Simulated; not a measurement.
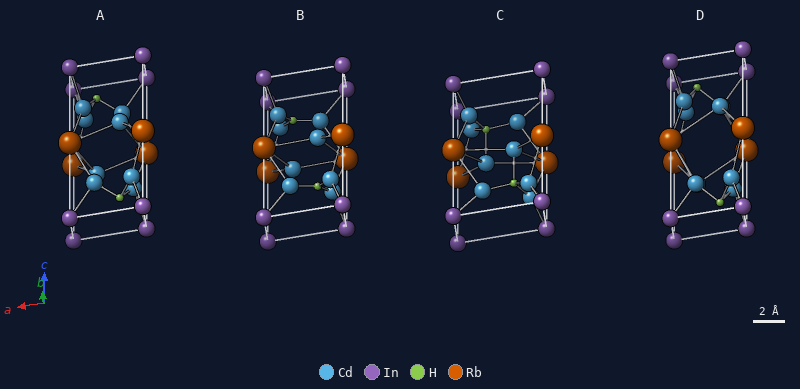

4 geometries from one relaxation of crystalline RbCd8InH2 (a generated structure, set up in P-3m1), in shuffled order. Style: ball-and-stick. Shown: the cell of the calculation, from a free direction.

The start is a swapped structure.

The calculation used DFT, PAW plane waves, r2SCAN. Settings: plane-wave cutoff 500 eV; k-point mesh 5 × 5 × 4; occupations fermi dirac; smearing width 0.1 eV; no spin polarisation; cell and atoms relaxed; at most 80 steps.

Question: Put them in the order of the run, from the start to the converged end.

Answer: C, B, A, D. They are steps 0, 5, 9, 18, at +303 meV per atom, +208 meV per atom, +92.7 meV per atom relative to the last. The largest moves relative to the cell, 2.25 Å, are those of Cd atoms. Largest moves by element: Cd 2.25 Å, H 1.55 Å. In and Rb stay in place. The volume changes by −20.8 %, with a = b 6.888 → 5.620 Å (−18.4 %), c 8.962 → 10.658 Å (+18.9 %). Near-neighbour distances that change, for instance: Cd–H 2.294 → 6.533 Å, Cd–Cd 3.582 → 2.774 Å, Cd–Cd 3.306 → 2.846 Å, Cd–In 2.558 → 2.863 Å. Bond angles that change, for instance: In–Cd–H 151.4° → 86.1°, H–Cd–Rb 111.3° → 157.8°, Cd–H–Cd 115.0° → 84.7°. The space group stays P-3m1 (No. 164). After 16 accepted moves (18 points after the start) the energy has fallen by 303 meV per atom. With the target pressure of 5 GPa, the enthalpy E + pV changes by −503 meV per atom. Largest force component: 1.9 eV/Å at the start, 0.0016 eV/Å at the end. The pressure goes from 3.57 to 5.02 GPa. At 2 points the geometry stayed and the basis and grid were re-selected for the new cell (energy shift of 0.1 meV per atom at most each time). Cost: 14 min on 2 threads of Intel(R) Xeon(R) Platinum 8375C CPU @ 2.90GHz (Ice Lake), on a shared host, peak memory 2.2 GiB.
